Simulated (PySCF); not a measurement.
# C2H8O3Si2 (SMILES O=C(CO[SiH3])O[SiH3]): what the fields show

The calculation's input:

```
{"job": {"kind": "uv", "xc": "CAM-B3LYP", "basis": "def2-SVPD", "nstates": 8, "ntriplets": 3}, "charge": 0, "multiplicity": 1}
O      1.148114    -1.000400     1.639046
C      0.641421    -0.524568     0.656767
C     -0.851776    -0.248943     0.556122
O     -1.158808     0.483572    -0.575381
Si    -2.603771     0.984207    -1.117706
O      1.313668    -0.211947    -0.423670
Si     2.956988    -0.442227    -0.566845
H     -1.160719     0.274405     1.470575
H     -1.361933    -1.223082     0.549469
H     -3.486981    -0.155496    -1.385612
H     -2.162520     1.686657    -2.308174
H     -3.264892     1.839089    -0.126492
H      3.636045     0.368572     0.436767
H      3.105167     0.040260    -1.931439
H      3.245584    -1.862109    -0.400996
```

Command:

```sh
OMP_NUM_THREADS=1 python probes_run.py task.json out
```

Geometry: GFN2-xTB.

Level of theory: CAM-B3LYP/def2-SVPD, SCF density, gas phase (PySCF 2.14.0).

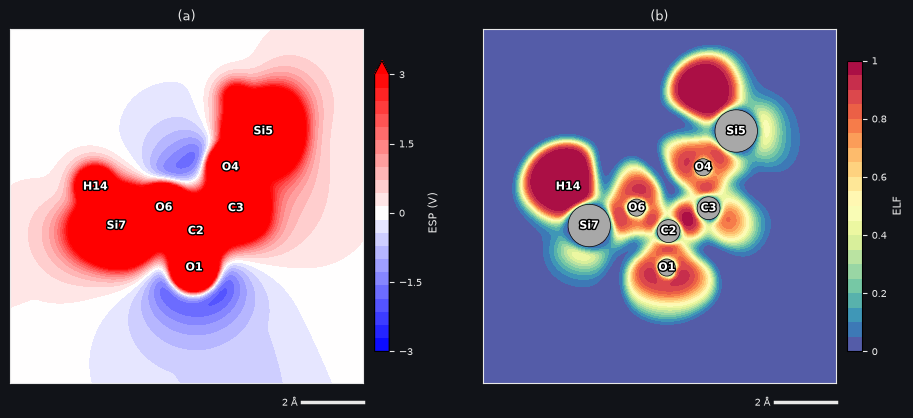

Figure 1. (a) molecular electrostatic potential; (b) ELF on the plane of atoms O6, Si7 and H14. Grey discs cover the atomic cores in the ELF map.

What does the map show?

- The section cuts through O, C, Si and H sites.
- C–O (1.20 Å): the ELF peaks at about 0.85 between the atoms (a multiple bond).
- C–C (1.52 Å): the ELF peaks at about 1 between the atoms: a shared electron pair.
- Si–O (1.62 Å): the ELF peaks at about 0.85 between the atoms, as expected for a short, strongly polar bond.
- C–O (1.31 Å): the ELF peaks at about 0.90 between the atoms, as expected for a polar covalent bond.
- C–O (1.38 Å): the ELF peaks at about 0.90 between the atoms: a shared but strongly polarised pair.
- The ELF also peaks beside O1, O6 and O4, away from the bonds: lone-pair regions.
- In this plane, outside the dense part of the molecule, the potential is most negative (−2.0 V) near O1.

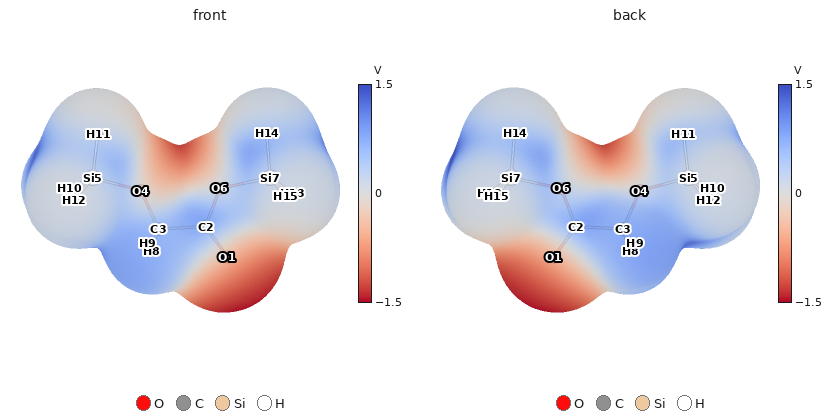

Figure 2. The molecular electrostatic potential painted on the density surface at 0.001 e/bohr³, seen from the front and from behind; red is negative and blue positive.

Which sites attract a positive test charge, and which a negative one?

A positive charge is drawn to the negative regions and a negative charge to the positive ones. The most negative region (about −1.4 V, or −32 kcal/mol for a unit charge) lies over O1, the most positive (about +1.3 V, or +30 kcal/mol for a unit charge) over Si5 and Si7. O1 is a likely acceptor of a hydrogen bond.

What dipole moment does the calculation give?

Its dipole moment is 1.52 D.

Timing: the TDDFT CAM-B3LYP/def2-SVPD run behind this (15 atoms in its input) took 2.3 min of wall time on one thread of Intel Xeon at 2.5 GHz, with a peak memory of 1 GiB. The host was shared with other jobs, which can slow a run.
